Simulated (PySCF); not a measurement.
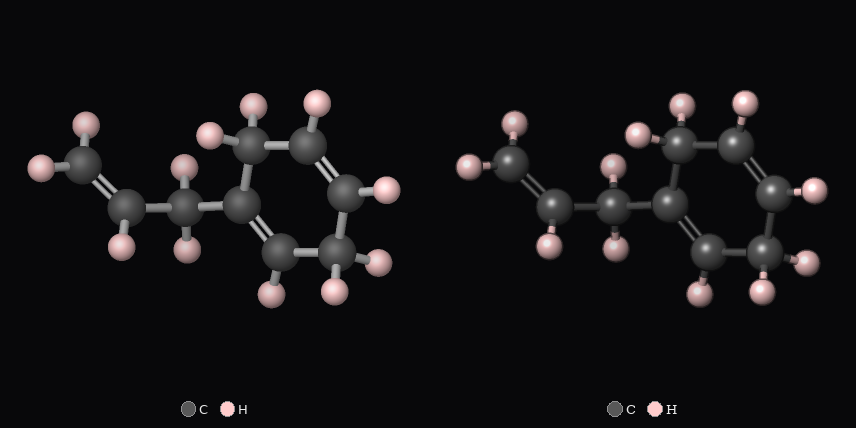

Two views of one molecule.

Which formula does it have?

Answer. C9H12, 21 atoms: 9 carbon and 12 hydrogen.

Give a SMILES string for it.

Answer. C=CCC1=CCC=CC1

Does it have rings?

Answer. Independent rings (smallest set): 1 of 6 members.

How many bonds of each kind are drawn?

Answer. 12 C–H, 9 C–C.

The parts below concern this one geometry. Atoms keep their numbers from picture to picture. The computed structure is the end point of a PBE0-D3(BJ)/def2-SVP optimisation. No frequency run is at hand to confirm it as a minimum.

Geometry

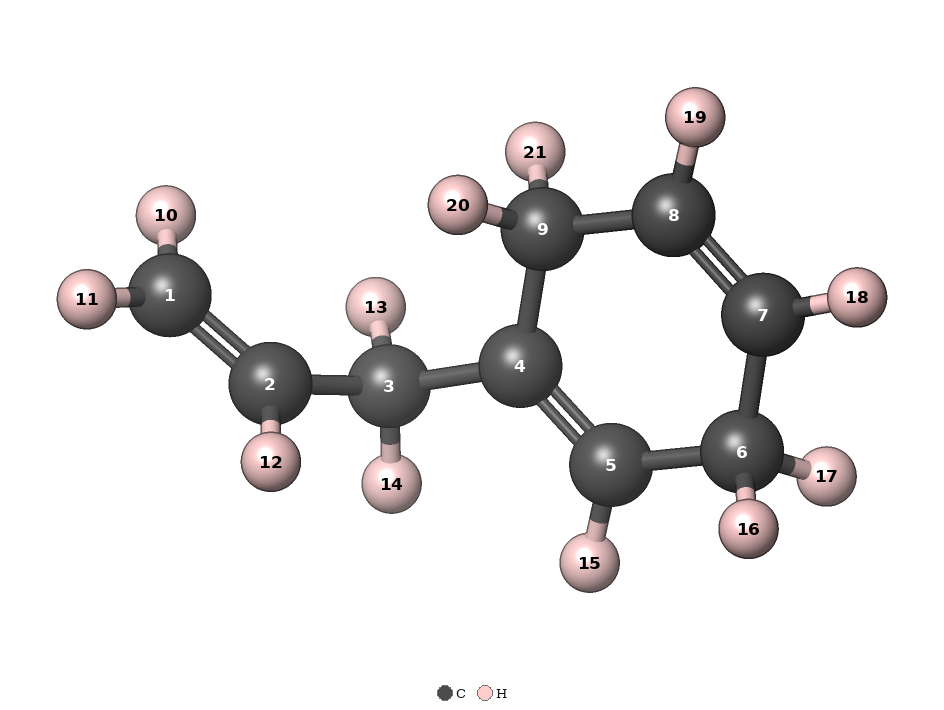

No frequency run is at hand to confirm it as a minimum.

How are the neighbours of atom 6 arranged?

Answer. C6 has 4 neighbours (C5 at 1.50, C7 at 1.50, H16 at 1.11, H17 at 1.11 Å); the arrangement is tetrahedral.

How are the neighbours of atom 1 arranged?

Answer. C1 has 3 neighbours (C2 at 1.33, H10 at 1.10, H11 at 1.09 Å); the arrangement is trigonal planar.

Describe the coordination of atom 5.

Answer. C5 has 3 neighbours (C4 at 1.34, C6 at 1.50, H15 at 1.10 Å); the arrangement is trigonal planar.

Describe the coordination of atom 4.

Answer. C4 has 3 neighbours (C3 at 1.51, C5 at 1.34, C9 at 1.50 Å); the arrangement is trigonal planar.

What is the dihedral angle C5–C6–C7–C8?

Answer. 0° in size, that is syn (eclipsed).

Ring current

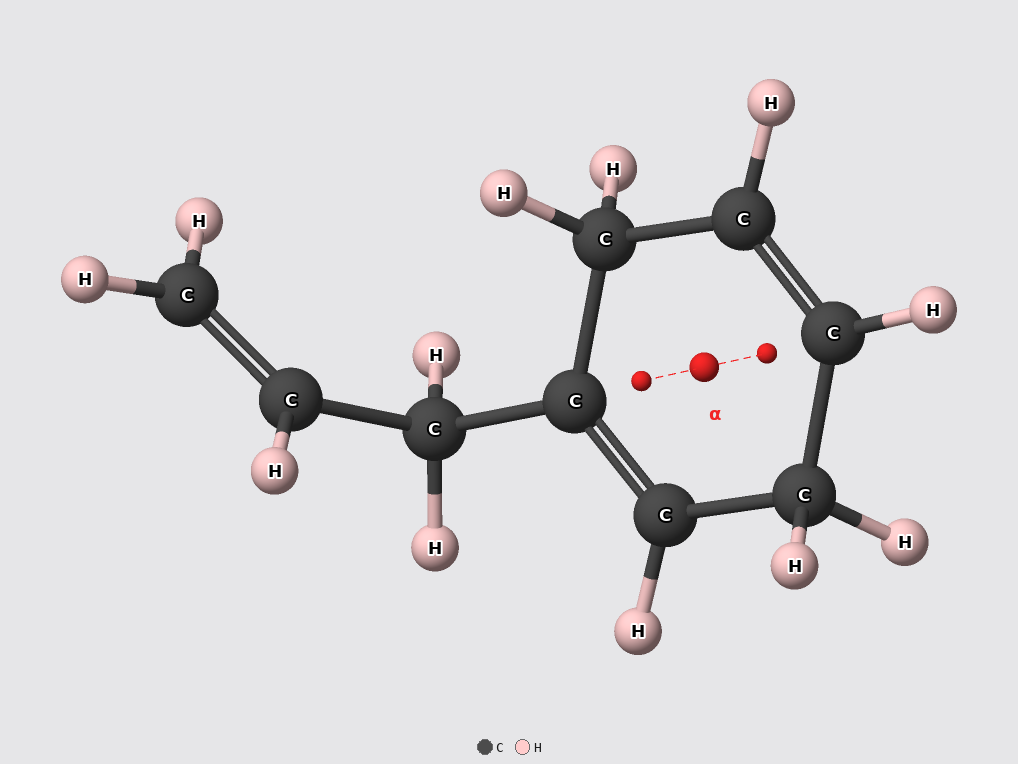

The small points mark where nucleus-independent chemical shifts (NICS) were computed: at the centre of each lettered ring and 1 Å above and below it. No frequency run is at hand to confirm it as a minimum. Properties computed with GIAO PBE0/pcSseg-1 NMR shielding, non-relativistic, IEF-PCM cyclohexane (PySCF 2.14.0).

Give NICS(0), NICS(1) and the out-of-plane component NICS(1)zz for each ring (means of the two sides).

```
ring  members  NICS(0)  NICS(1)  NICS(1)zz
   α       C6      2.1     −0.7        3.0
```

Values in ppm.

What do the values say about the ring currents?

Answer. Ring α: weak, as in a non-aromatic ring. NICS is one index among several.

NMR shielding

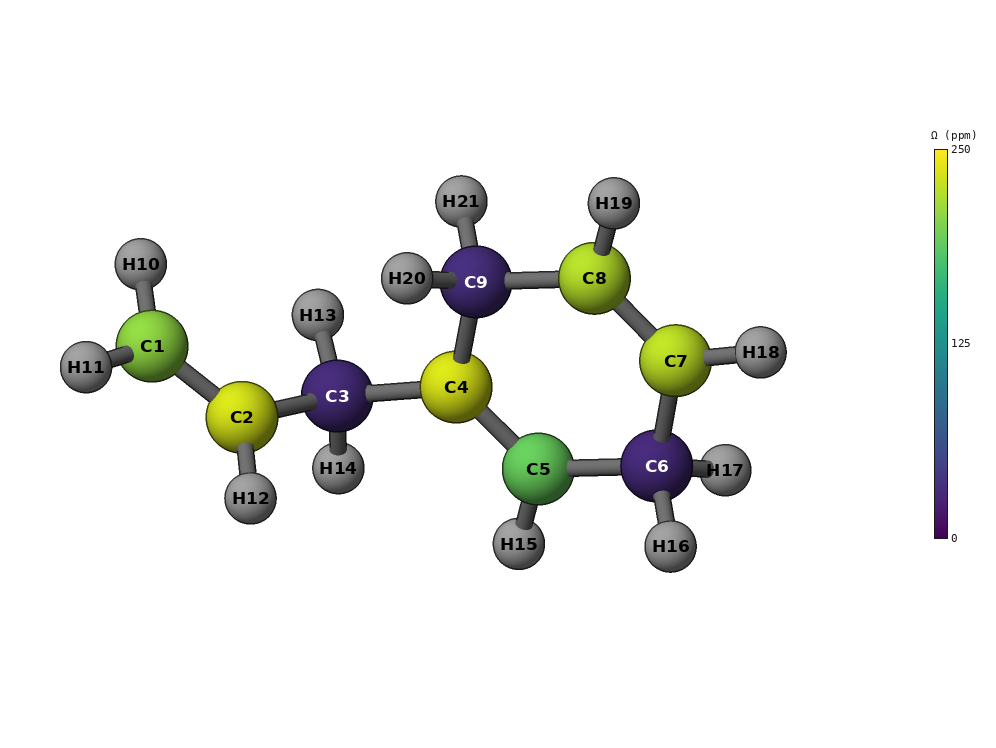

The C atoms are coloured by the span of their shielding tensor. No frequency run is at hand to confirm it as a minimum. Method: GIAO PBE0/pcSseg-1 NMR shielding, non-relativistic, IEF-PCM cyclohexane (PySCF 2.14.0). Principal shieldings σ11 ≤ σ22 ≤ σ33, span Ω = σ33 − σ11, skew κ = 3(σiso − σ22)/Ω.

Give the shielding tensors of the C atoms.

| atom | σ11 | σ22 | σ33 | σiso | Ω | κ |
| --- | --- | --- | --- | --- | --- | --- |
| C1 | −54.4 | 81.4 | 153.9 | 60.3 | 208.3 | −0.30 |
| C2 | −84.8 | 42.3 | 149.3 | 35.6 | 234.1 | −0.09 |
| C3 | 121.5 | 134.9 | 152.8 | 136.4 | 31.3 | 0.15 |
| C4 | −75.2 | 46.6 | 159.7 | 43.7 | 234.9 | −0.04 |
| C5 | −48.1 | 73.6 | 143.4 | 56.3 | 191.5 | −0.27 |
| C6 | 133.3 | 163.8 | 164.3 | 153.8 | 31.0 | −0.97 |
| C7 | −64.3 | 62.1 | 160.4 | 52.8 | 224.7 | −0.12 |
| C8 | −64.5 | 62.2 | 157.8 | 51.8 | 222.3 | −0.14 |
| C9 | 131.4 | 164.3 | 165.4 | 153.7 | 34.0 | −0.94 |

Shieldings and span in ppm.

Electronic properties

No frequency run is at hand to confirm it as a minimum. Properties computed with PBE0/pcSseg-1 in benzene (IEF-PCM) (PySCF 2.14.0).

Computed properties:

- dipole moment: 0.18 D
- HOMO energy (Kohn–Sham orbital): −6.54 eV
- LUMO energy (Kohn–Sham orbital): 0.02 eV
- HOMO–LUMO gap: 6.56 eV

Wall time of the runs with 21 atoms in the input: PBE0/pcSseg-1 NMR shielding (2 runs), 49 to 50 s each; PBE0-D3(BJ)/def2-SVP geometry optimisation, 1.7 min. They ran on one thread (processor not recorded). This isn't a like-for-like benchmark.
